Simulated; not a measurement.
# Into the barrier: W/ZnO/TaN

The density of states of W/ZnO/TaN, layer by layer along the current (PBE). Dotted lines bound the barrier, the dashed one is the Fermi level; the scale's end colour stands for higher values too. The parts are W bcc (001), ZnO zinc blende (001) and TaN rock salt (001). To fit on one net, parts of the stack are strained in the plane by up to 3.2 %. Spin–orbit coupling is left out. The barrier's end planes leave it with Zn₅O₄ in the cell rather than whole units of ZnO. The stack stands between vacuum, so its outermost layers are free surfaces.

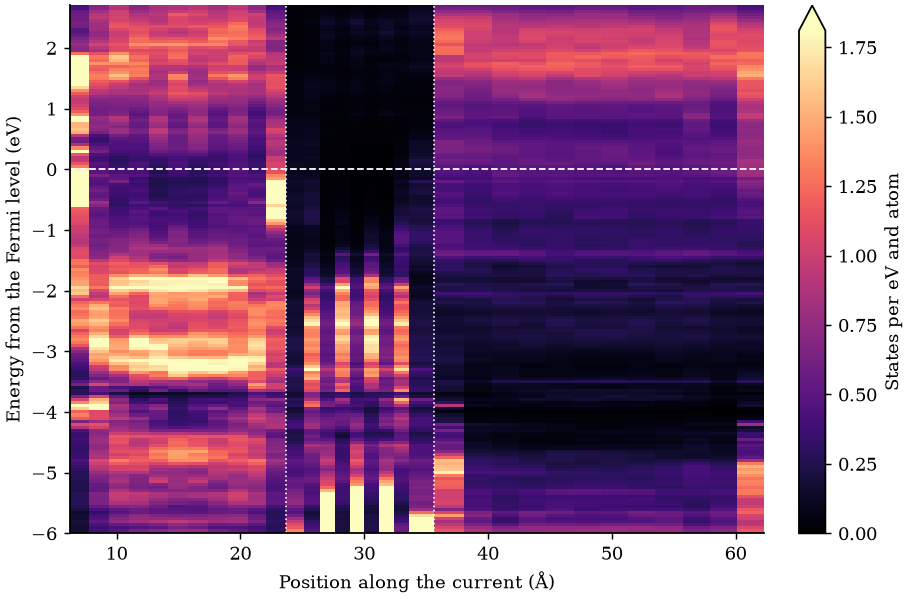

Within 0.15 eV of the Fermi level the layers inside the left electrode have 0.29 to 0.51 states per eV and atom and those inside the right one about 0.50; the barrier's first layer has 0.11 (Zn), its last one 0.17 (Zn), and those between them 0.0053 to 0.10 (O) and 0.0025 to 0.013 (Zn). States of a metal reach a little way into an insulator beside it; here few of them are left in the middle. Only some of the empty bands were computed, so the map stops below the last of them and may lack states near its top.

The run (SCF, transmission and DOS, PBE, Ta12Zn5W11N12O4, 44 atoms, k-mesh 8×8×1, cutoff 420 eV) took 14 min on 4 threads of Arm Neoverse V1, shared host.
